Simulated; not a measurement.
# BHBr (SMILES [BH]Br): the energy, rung by rung

BHBr has 3 atoms, charge 0, and is taken as a doublet. SMILES: `[BH]Br`. The coordinates come from a PBE0-D4/def2-TZVP relaxation.

| atom | x (Å) | y (Å) | z (Å) |
| --- | --- | --- | --- |
| B | -0.0945 | -0.5230 | -0.1157 |
| Br | 1.1810 | 0.5632 | 0.7098 |
| H | -1.0974 | -0.1050 | -0.6073 |

Each level gives the energy change with the B1–H3 bond stretched from 1.193 to 2.981 Å (eV). The values are calculated.

```json
{"level": "UHF/STO-3G", "kind": "Hartree–Fock", "program": "unnamed code", "value (eV)": "4.28", "less FCI/STO-3G": "+0.36", "CPU time (all runs)": "0.65 s"}
{"level": "UBLYP/STO-3G", "kind": "GGA", "program": "unnamed code", "value (eV)": "4.45", "less FCI/STO-3G": "+0.53", "CPU time (all runs)": "3.3 s"}
{"level": "U-r2SCAN/STO-3G", "kind": "meta-GGA", "program": "unnamed code", "value (eV)": "4.68", "less FCI/STO-3G": "+0.76", "CPU time (all runs)": "11 s"}
{"level": "UB3LYP/STO-3G", "kind": "global hybrid", "program": "unnamed code", "value (eV)": "4.60", "less FCI/STO-3G": "+0.68", "CPU time (all runs)": "3.7 s"}
{"level": "UCAM-B3LYP/STO-3G", "kind": "range-separated hybrid", "program": "unnamed code", "value (eV)": "4.72", "less FCI/STO-3G": "+0.80", "CPU time (all runs)": "4.7 s"}
{"level": "UMP2/STO-3G", "kind": "perturbation theory", "program": "unnamed code", "value (eV)": "4.34", "less FCI/STO-3G": "+0.42", "CPU time (all runs)": "0.99 s"}
{"level": "UCCSD(T)/STO-3G", "kind": "coupled cluster or CI", "program": "unnamed code", "value (eV)": "3.92", "less FCI/STO-3G": "0.00", "CPU time (all runs)": "1.6 s"}
{"level": "FCI/STO-3G", "kind": "exact in the basis", "program": "unnamed code", "value (eV)": "3.92", "less FCI/STO-3G": "0.00", "CPU time (all runs)": "3.5 s"}
```

FCI/STO-3G is exact within its basis and frozen core, so for wave-function methods in that basis the difference is their error; functionals converge differently with the basis, so for them it is only a difference. All-electron rows without a relativistic Hamiltonian named are non-relativistic. The first shape isn't each level's own minimum. The values span 3.92 to 4.72 eV. Spin contamination of the reference (⟨S²⟩ at least 0.1 too high) touches UHF/STO-3G, U-r2SCAN/STO-3G, UMP2/STO-3G, UCCSD(T)/STO-3G. All rows use very small basis sets, so none should be taken for the real molecule's value. In the correlated wave-function rows the outer d shell of Br is correlated, in sets not made for it. In so small a basis fixed costs decide the times, and correlated methods can beat functionals. CPU times are rough (shared hosts).

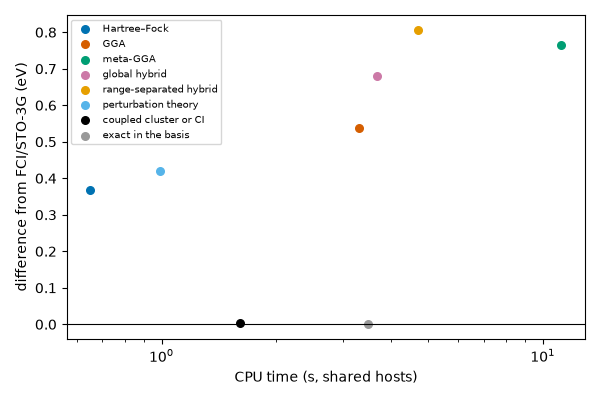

Difference from FCI/STO-3G against processor time, one point a level.

Hardware used for the timed runs behind this: one thread of Arm Neoverse V1. The machines were shared, and the program was a development build.
